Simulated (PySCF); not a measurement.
## Run report: Si$_{3}$PNH$_{10}$, NMR shielding calculation

Si$_{3}$PNH$_{10}$, computed with GIAO revPBE/pcSseg-1 NMR shielding, non-relativistic, gas phase (PySCF 2.14.0).

The geometry comes from this level: GFN2-xTB, coordinate held. Figures and captions count atoms from 1; the log counts them from 0 in places.

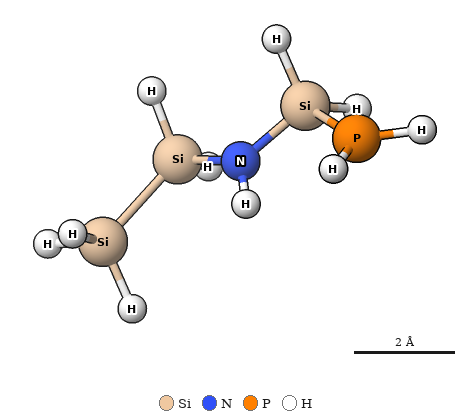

Fig. 1: The input geometry (ball-and-stick view, seen at a tilt).

Input file:
```
{"job": {"kind": "nmr", "xc": "revPBE", "basis": "pcSseg-1", "every": 1, "pop": false}, "charge": 0, "multiplicity": 1}
Si    -2.990987    -0.482918     0.076864
Si    -1.197128     0.770881    -0.642799
N      0.244980    -0.036024    -0.096052
Si     1.868324     0.527822    -0.207643
P      3.044589    -0.985572     0.846943
H     -3.000256    -1.849369    -0.461256
H     -4.253659     0.130375    -0.342719
H     -3.069988    -0.634049     1.533686
H     -1.104524     0.935577    -2.104759
H     -1.103910     2.130153    -0.095764
H      0.154297    -1.015733     0.122410
H      2.448237     0.550632    -1.553198
H      1.920851     1.843021     0.437238
H      4.324629    -1.277032     0.554322
H      2.721630    -1.790796     1.874241
```

The first line tells a small driver script what to run in PySCF; the rest is the geometry in Å.

Machine: 1 CPU thread, shared host.

Launch command:
```bash
OMP_NUM_THREADS=1 python <driver script> task.json out
```

Output:
```
coarse grid: 13760 points
cycle   1  E = -1270.1626685356  dE =  1.701e-01  |g| = 5.581e-01  |ddm| = 3.564e+00
cycle   2  E = -1269.9610342807  dE =  2.016e-01  |g| = 1.078e+00  |ddm| = 1.877e+00
cycle   3  E = -1270.2276937502  dE = -2.667e-01  |g| = 1.420e-01  |ddm| = 1.518e+00
cycle   4  E = -1270.2334222705  dE = -5.729e-03  |g| = 3.972e-02  |ddm| = 2.563e-01
cycle   5  E = -1270.2338779651  dE = -4.557e-04  |g| = 7.817e-03  |ddm| = 7.727e-02
cycle   6  E = -1270.2338973964  dE = -1.943e-05  |g| = 3.038e-03  |ddm| = 2.162e-02
cycle   7  E = -1270.2339009844  dE = -3.588e-06  |g| = 5.026e-04  |ddm| = 6.186e-03
final grid: 112416 points
cycle   8  E = -1270.2679586480  dE = -2.317e-05  |g| = 8.692e-03  |ddm| = 2.464e-02
cycle   9  E = -1270.2679117944  dE =  4.685e-05  |g| = 1.653e-02  |ddm| = 2.550e-02
cycle  10  E = -1270.2679730998  dE = -6.131e-05  |g| = 1.837e-03  |ddm| = 1.852e-02
cycle  11  E = -1270.2679737539  dE = -6.541e-07  |g| = 4.625e-04  |ddm| = 2.527e-03
cycle  12  E = -1270.2679738172  dE = -6.328e-08  |g| = 5.224e-05  |ddm| = 7.959e-04
cycle  13  E = -1270.2679738182  dE = -9.618e-10  |g| = 1.738e-05  |ddm| = 1.332e-04
```

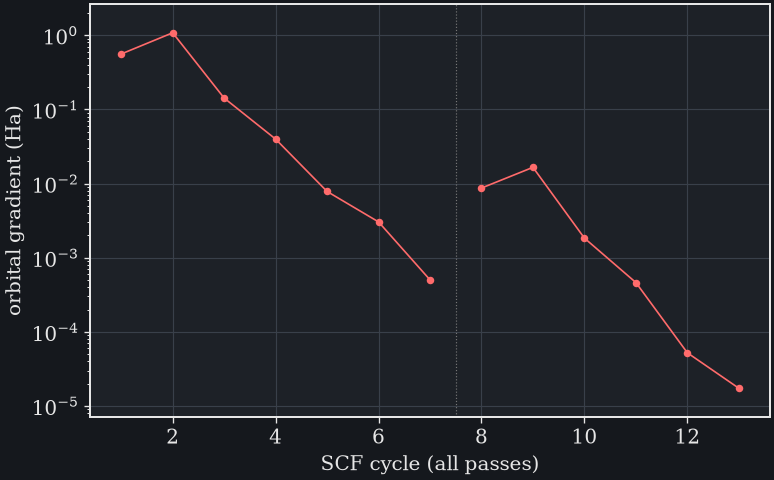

Fig. 2: Convergence of the self-consistent field: orbital gradient against the SCF cycle. The dotted line marks the change from a coarse to the final integration grid. The first 7 cycles use a coarse grid, the final grid takes over at cycle 8, and the field converges after 13 cycles in all.

```
converged SCF energy = -1270.2679738182

GIAO shielding tensors (ppm)
atom      isotropic    diamagn.    paramagn.     s11        s22        s33       span
  0 Si     459.411     880.679    -421.268    444.978    456.778    476.478     31.499
  1 Si     394.221     881.274    -487.052    347.322    370.488    464.854    117.532
  2 N      258.115     326.220     -68.105    212.268    269.773    292.305     80.037
  3 Si     381.248     879.629    -498.381    344.420    353.654    445.670    101.250
  4 P      622.371     970.913    -348.542    473.216    592.532    801.364    328.147
  5 H       28.234      29.541      -1.307     25.069     26.466     33.166      8.097
  6 H       28.364      28.338       0.026     25.117     25.709     34.266      9.148
  7 H       28.266      29.629      -1.363     25.098     26.357     33.343      8.245
  8 H       26.494      29.391      -2.897     22.514     24.991     31.976      9.462
  9 H       26.594      29.894      -3.299     23.132     25.439     31.212      8.080
 10 H       32.379      36.522      -4.143     22.100     33.234     41.803     19.703
 11 H       26.062      28.393      -2.331     22.718     24.106     31.360      8.642
 12 H       25.625      28.987      -3.362     21.611     24.720     30.544      8.933
 13 H       30.924      30.545       0.378     24.200     27.282     41.289     17.089
 14 H       30.480      32.473      -1.993     24.078     28.504     38.858     14.780
```

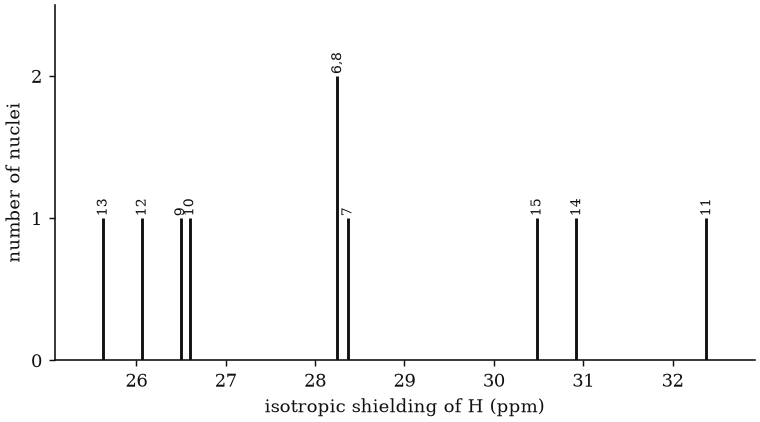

Fig. 3: Isotropic shieldings of the hydrogen nuclei in this fixed geometry, labelled by atom number; shielding grows to the right, so chemical shift grows to the left. The least shielded is H13 (25.6 ppm), the most shielded H11 (32.4 ppm).

Summary:

```tsv
quantity	value
outcome	converged
total energy	−1270.267974 hartree
HOMO	−4.84 eV
LUMO	−1.44 eV
dipole moment	0.68 D
isotropic shielding, Si	381.2 to 459.4 ppm
isotropic shielding, N	258.1 ppm
isotropic shielding, P	622.4 ppm
isotropic shielding, H	25.6 to 32.4 ppm
wall time	37 s
peak memory	0.63 GiB
```

Hardware: one thread of Intel Xeon Platinum 8259CL. The machine was shared with other jobs.
